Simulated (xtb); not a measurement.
# One shape, several levels: ScN2H5O (SMILES [NH2][Sc]([NH2])[OH])

We compute a comparison of 6 runs (GFN2-xTB) of ScN2H5O. 

The results are computed with xtb 6.7.1 later snapshot.

## (1) The molecule

The species is ScN2H5O (9 atoms), meant as a singlet with charge 0. As SMILES, `[NH2][Sc]([NH2])[OH]`. Geometry: a GFN2-xTB relaxation, a rough one for these elements and not checked as a minimum. This is one conformer, not always the lowest.

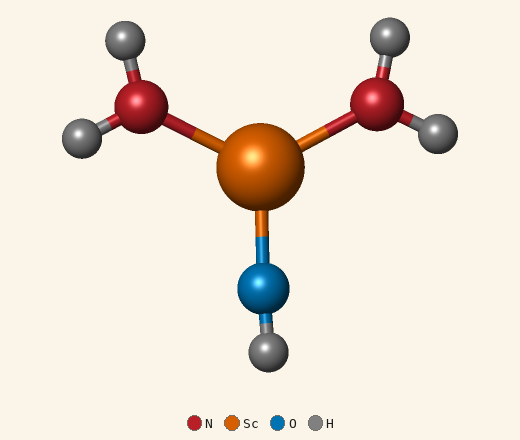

The structure, seen from a chosen angle (nitrogen red, scandium orange, oxygen blue, hydrogen grey).

## (2) The energy at GFN2-xTB (ALPB benzaldehyde) (run 1)

Input file xtb.inp:

```
$chrg 0
$spin 0
$end
```

Input file struc.xyz:

```xyz
9

N     -0.21801     1.47383    -1.20531
Sc    -0.15385    -0.00400     0.16423
N      1.19225    -1.50419     0.20026
O     -1.41469     0.02509     1.47674
H      0.39173     1.64535    -2.00452
H     -0.89793     2.23577    -1.23709
H      1.23275    -2.25200     0.89529
H      1.96597    -1.70523    -0.43279
H     -2.09822     0.08538     2.14318
```

Command:

```
xtb struc.xyz -I xtb.inp --gfn2 --scc --alpb benzaldehyde > struc.out 2> xtb.err
```

The program printed:

```text
* xtb version 6.7.1
[...]
      * Solvation model:               ALPB
        Solvent                        benzaldehyde
[...]
        Solvent mass                       1.0612E+02 g/mol
[...]
          :  # basis functions                  27          :
[...]
          :  # electrons                        24          :
[...]
          :  Hamiltonian                  GFN2-xTB          :
[...]
          :  net charge                          0          :
          :  unpaired electrons                  0          :
[...]
   *** convergence criteria satisfied after 27 iterations ***
[...]
         ::                     SUMMARY                     ::
         :::::::::::::::::::::::::::::::::::::::::::::::::::::
         :: total energy             -13.480127679358 Eh    ::
         :: w/o Gsasa/hb/shift       -13.469767230985 Eh    ::
         :: gradient norm              0.003275288554 Eh/a0 ::
         :: HOMO-LUMO gap              1.499785174682 eV    ::
         ::.................................................::
         :: SCC energy               -13.592345004333 Eh    ::
         :: -> isotropic ES            0.134889366545 Eh    ::
         :: -> anisotropic ES          0.004857104195 Eh    ::
         :: -> anisotropic XC         -0.004799633401 Eh    ::
         :: -> dispersion             -0.003610366803 Eh    ::
         :: -> Gsolv                  -0.011768363881 Eh    ::
         ::    -> Gelec               -0.001407915508 Eh    ::
         ::    -> Gsasa               -0.011070335866 Eh    ::
         ::    -> Ghb                 -0.001550934674 Eh    ::
         ::    -> Gshift               0.002260822168 Eh    ::
[...]
        12        2.0000           -0.3329525              -9.0601 (HOMO)
        13                         -0.2778364              -7.5603 (LUMO)
[...]
     #   Z          covCN         q      C6AA      α(0)
     1   7          2.471    -0.514    33.833     8.638
     2  21          2.223     0.806   193.506    31.100
     3   7          2.471    -0.514    33.816     8.636
     4   8          1.511    -0.696    27.698     7.098
     5   1          0.862     0.154     1.374     1.836
     6   1          0.863     0.160     1.332     1.808
     7   1          0.863     0.160     1.333     1.808
     8   1          0.862     0.154     1.374     1.836
     9   1          0.808     0.288     0.757     1.366
[...]
     #   Z sym  total        # sym  WBO       # sym  WBO       # sym  WBO
 ---------------------------------------------------------------------------
     1   7      3.020 --     2      1.018     5      0.933     6      0.925
     2  21      3.131 --     3      1.018     1      1.018     4      0.909
     3   7      3.020 --     2      1.018     8      0.933     7      0.925
     4   8      1.916 --     2      0.909     9      0.892
     5   1      0.976 --     1      0.933
     6   1      0.974 --     1      0.925
     7   1      0.974 --     3      0.925
     8   1      0.976 --     3      0.933
     9   1      0.917 --     4      0.892
 ---------------------------------------------------------------------------
[...]
molecular dipole:
                 x           y           z       tot (Debye)
 q only:        0.325       0.014      -0.361
   full:        0.089       0.022      -0.120       0.383
molecular quadrupole (traceless):
[...]
          | TOTAL ENERGY              -13.480127679358 Eh   |
          | GRADIENT NORM               0.003275288554 Eh/α |
          | HOMO-LUMO GAP               1.499785174682 eV   |
           -------------------------------------------------
[...]
```

Standard error:

```text
normal termination of xtb
```

Wall time 0.034 s (1 thread of Arm Neoverse N1, shared host).

## (3) The energy at GFN2-xTB (ALPB benzene) (run 2)

Input file xcontrol:

```
$chrg 0
$spin 0
$end
```

Input file input.xyz:

```xyz
9

N     -0.21801     1.47383    -1.20531
Sc    -0.15385    -0.00400     0.16423
N      1.19225    -1.50419     0.20026
O     -1.41469     0.02509     1.47674
H      0.39173     1.64535    -2.00452
H     -0.89793     2.23577    -1.23709
H      1.23275    -2.25200     0.89529
H      1.96597    -1.70523    -0.43279
H     -2.09822     0.08538     2.14318
```

Command:

```
xtb input.xyz --gfn 2 --input xcontrol --alpb benzene > run.log 2> xtb.err
```

The program printed, shortened:

```text
* xtb version 6.7.1
[...]
      * Solvation model:               ALPB
        Solvent                        benzene
[...]
        Solvent mass                       7.8110E+01 g/mol
[...]
          :  # basis functions                  27          :
[...]
          :  # electrons                        24          :
[...]
          :  Hamiltonian                  GFN2-xTB          :
[...]
          :  net charge                          0          :
          :  unpaired electrons                  0          :
[...]
   *** convergence criteria satisfied after 27 iterations ***
[...]
         ::                     SUMMARY                     ::
         :::::::::::::::::::::::::::::::::::::::::::::::::::::
         :: total energy             -13.480600929029 Eh    ::
         :: w/o Gsasa/hb/shift       -13.470492787938 Eh    ::
         :: gradient norm              0.003702531167 Eh/a0 ::
         :: HOMO-LUMO gap              1.499452544239 eV    ::
         ::.................................................::
         :: SCC energy               -13.592818254004 Eh    ::
         :: -> isotropic ES            0.134017201274 Eh    ::
         :: -> anisotropic ES          0.004826886224 Eh    ::
         :: -> anisotropic XC         -0.004897233581 Eh    ::
         :: -> dispersion             -0.003611427302 Eh    ::
         :: -> Gsolv                  -0.012230490913 Eh    ::
         ::    -> Gelec               -0.002122349822 Eh    ::
         ::    -> Gsasa               -0.014782589717 Eh    ::
         ::    -> Ghb                  0.000000000000 Eh    ::
         ::    -> Gshift               0.004674448626 Eh    ::
[...]
        12        2.0000           -0.3375548              -9.1853 (HOMO)
        13                         -0.2824510              -7.6859 (LUMO)
[...]
molecular dipole:
                 x           y           z       tot (Debye)
 q only:        0.346       0.012      -0.382
   full:        0.100       0.021      -0.131       0.423
molecular quadrupole (traceless):
[...]
          | TOTAL ENERGY              -13.480600929029 Eh   |
          | GRADIENT NORM               0.003702531167 Eh/α |
          | HOMO-LUMO GAP               1.499452544239 eV   |
           -------------------------------------------------
[...]
```

Standard error:

```text
normal termination of xtb
```

It took 0.034 s on 1 thread of Arm Neoverse N1, shared host.

Runs 3 to 5 aren't shown in full; the table further down has their settings and results.

## (4) A single-point energy at GFN2-xTB (ALPB water) (run 6)

xcontrol is that of step 3.

Input file mol.xyz:

```xyz
9

N     -0.21801000     1.47383000    -1.20531000
Sc    -0.15385000    -0.00400000     0.16423000
N      1.19225000    -1.50419000     0.20026000
O     -1.41469000     0.02509000     1.47674000
H      0.39173000     1.64535000    -2.00452000
H     -0.89793000     2.23577000    -1.23709000
H      1.23275000    -2.25200000     0.89529000
H      1.96597000    -1.70523000    -0.43279000
H     -2.09822000     0.08538000     2.14318000
```

Command:

```
xtb mol.xyz --alpb water --gfn 2 -I xcontrol --sp --parallel 1 > out.txt
```

The program printed, shortened:

```text
* xtb version 6.7.1
[...]
      * Solvation model:               ALPB
        Solvent                        water
[...]
        Solvent mass                       1.8000E+01 g/mol
[...]
          :  # basis functions                  27          :
[...]
          :  # electrons                        24          :
[...]
          :  Hamiltonian                  GFN2-xTB          :
[...]
          :  net charge                          0          :
          :  unpaired electrons                  0          :
[...]
   *** convergence criteria satisfied after 27 iterations ***
[...]
         ::                     SUMMARY                     ::
         :::::::::::::::::::::::::::::::::::::::::::::::::::::
         :: total energy             -13.493897242157 Eh    ::
         :: w/o Gsasa/hb/shift       -13.470272641803 Eh    ::
         :: gradient norm              0.004628655616 Eh/a0 ::
         :: HOMO-LUMO gap              1.495188409287 eV    ::
         ::.................................................::
         :: SCC energy               -13.606114567132 Eh    ::
         :: -> isotropic ES            0.149424794682 Eh    ::
         :: -> anisotropic ES          0.003925189088 Eh    ::
         :: -> anisotropic XC         -0.004805220262 Eh    ::
         :: -> dispersion             -0.003613787420 Eh    ::
         :: -> Gsolv                  -0.028003072114 Eh    ::
         ::    -> Gelec               -0.004378471759 Eh    ::
         ::    -> Gsasa               -0.011711307331 Eh    ::
         ::    -> Ghb                 -0.012994052721 Eh    ::
         ::    -> Gshift               0.001080759698 Eh    ::
[...]
        12        2.0000           -0.3286869              -8.9440 (HOMO)
        13                         -0.2737398              -7.4488 (LUMO)
[...]
molecular dipole:
                 x           y           z       tot (Debye)
 q only:        0.264       0.022      -0.304
   full:        0.054       0.026      -0.087       0.268
molecular quadrupole (traceless):
[...]
          | TOTAL ENERGY              -13.493897242157 Eh   |
          | GRADIENT NORM               0.004628655616 Eh/α |
          | HOMO-LUMO GAP               1.495188409287 eV   |
           -------------------------------------------------
[...]
```

Standard error:

```text
normal termination of xtb
```

It took 0.034 s on 1 thread of Arm Neoverse N1, shared host.

## (5) The series

```tsv
run	level	energy (Eh)	dipole moment (D)	HOMO energy (eV)	LUMO energy (eV)	wall time
1	GFN2-xTB (ALPB benzaldehyde)	-13.480128	0.38	-9.06	-7.56	0.034 s
2	GFN2-xTB (ALPB benzene)	-13.480601	0.42	-9.19	-7.69	0.034 s
3	GFN2-xTB (ALPB octanol)	-13.487999	0.38	-8.96	-7.48	0.034 s
4	GFN2-xTB (ALPB thf)	-13.490747	0.23	-8.81	-7.32	0.034 s
5	GFN2-xTB (ALPB toluene)	-13.479528	0.43	-9.17	-7.67	0.034 s
6	GFN2-xTB (ALPB water)	-13.493897	0.27	-8.94	-7.45	0.034 s
```

## (6) Outcome

| quantity | value |
| --- | --- |
| run 6: total energy | -13.49390 Eh |
| run 6: dipole moment | 0.27 D |
| run 6: HOMO energy | -8.94 eV |
| run 6: LUMO energy | -7.45 eV |
| run 6: HOMO–LUMO gap | 1.50 eV |
| run 6: dispersion energy | -9.49 kJ/mol |
| run 6: solvent term in the energy | -73.5 kJ/mol |
| run 6: mean polarisability (D4 model) | 64.2 bohr³ |

What this shows: Over the runs the total energy spans 0.391 eV. All runs together took 0.2 s, the longest 0.034 s.
